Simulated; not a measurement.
**NaTiO2: from a guess to a relaxed structure**

The task: take a trial cell of NaTiO2 to zero force and stress.

Method: DFT PBE, scalar-relativistic, plane waves, PAW.

1 further run of the same task is left out (it didn't finish).

### 1 Starting point

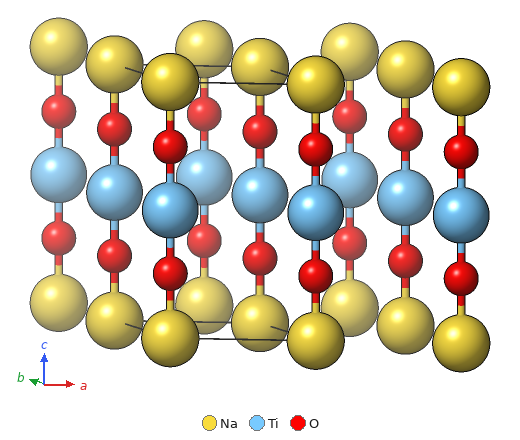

Start, viewed slightly off an axis; sodium yellow, titanium blue, oxygen red. 2×2×1 cells are drawn. Atoms on the faces are drawn again on the opposite ones.

Structure file:

```xyz
4
Lattice="3.2864 0.0000 0.0000 -1.6432 2.8461 0.0000 0.0000 0.0000 5.7834" Properties=species:S:1:pos:R:3 pbc="T T T"
Na    0.0000    0.0000    0.0000
Ti    0.0000    0.0000    2.8917
O     0.0000    0.0000    1.4610
O     0.0000    0.0000    4.3223
```

The cell is invented: random cell by space group and Wyckoff sites (P6/mmm, No. 191). Its size is a rough estimate.

### 2 The guess as it stands, on a coarse mesh

input.yaml reads:

```yaml
crystal:
  lattice:
    - [3.28639235, 0.0, 0.0]
    - [-1.64319618, 2.84609927, 0.0]
    - [0.0, 0.0, 5.78336842]
  atoms:
    - { symbol: Na, position: [0.0, 0.0, 0.0] }
    - { symbol: Ti, position: [0.0, 0.0, 0.5], spin: 1.0 }
    - { symbol: O, position: [0.0, 0.0, 0.2526292] }
    - { symbol: O, position: [0.0, 0.0, 0.7473708] }
basis:
  ecutwfc: 420
kpoints:
  mp_grid: { grid: [6, 6, 4] }
hamiltonian:
  xc: pbe
scf:
  occupations: { method: gaussian, width: 0.1 }
  lower_state_search: "off"
output:
  forces: true
  stress: true
  eigenvalues: true
  populations: true
magnetization:
  spin_polarized: true
```

Run with:

```sh
$ dft run input.yaml --threads 1 --pin off --max-ram 2560MiB --backend cpu --events-out ev --progress --plain --runs-dir out
```

The program printed (excerpt; [...] marks lines left out):

```text
Warning: RAYON_NUM_THREADS=1 ignored (pool sized by the plan → 1); use --threads N
[...]
Pseudopotentials: kind: paw
Pseudopotential: Na, paw, valence charge 9, recommended cutoff 420 eV (normal), Na.paw
Pseudopotential: Ti, paw, valence charge 12, recommended cutoff 420 eV (normal), Ti.paw
Pseudopotential: O, paw, valence charge 6, recommended cutoff 420 eV (normal), O.paw
Functional definition: PBE
[...]
Crystal: 4 atoms, lattice volume = 54.094 Å³
Basis set: ecut = 420 eV, 1087 PW (Γ), exchange–correlation on 48×48×80 points (8 copies of the dense FFT grid, shifted against one another)
Bands: 21, of which v1, the nominal top of the filled ones, is band 17 counted from 1 (16 counted from 0)
Symmetry: 24 space group operations
[...]
Fermi energy:    8.473779 eV
[...]
--- Forces (eV/Å), atoms counted from 1 ---
  atom   1  Na    -0.00000000     0.00000000     0.00000000
  atom   2  Ti     0.00000000     0.00000000     0.00000000
  atom   3  O      0.00000000     0.00000000    -4.64975561
  atom   4  O      0.00000000    -0.00000000     4.64975561
[...]
--- Stress (GPa, compression-positive) ---
        2.044208      -0.000000      -0.000000
       -0.000000       2.044208       0.000000
       -0.000000      -0.000000     382.471559
  P = ⅓ Tr σ = 128.8533 GPa (1288.533 kbar)
--- Band table (eV; the first three rows and the last of 42) ---
[... band rows left out ...]
[...]
--- Löwdin populations: 4 sites ---
  site symbol       q [e]    m [muB]
     0     Na      8.1625     0.0088
     1     Ti     11.5527     0.0568
     2      O      6.5869     0.1594
     3      O      6.5869     0.1594
  spilling = 0.003364 (of n_electrons = 33.000000)
```

Wall time 8.8 s (1 thread of Arm Neoverse N1, shared host); peak memory 0.33 GiB.

By site:

```
atom  moment in the atom's sphere (μB)  Löwdin electrons
 Na1                              0.02              8.16
 Ti2                              0.04             11.55
  O3                              0.13              6.59
  O4                              0.13              6.59
```

The probe gives pressure 128.9 GPa, largest force 4.65 eV/Å, gap on this mesh none (metal). A cheap, loose relaxation comes first.

(Continued in part 2 of 3.)
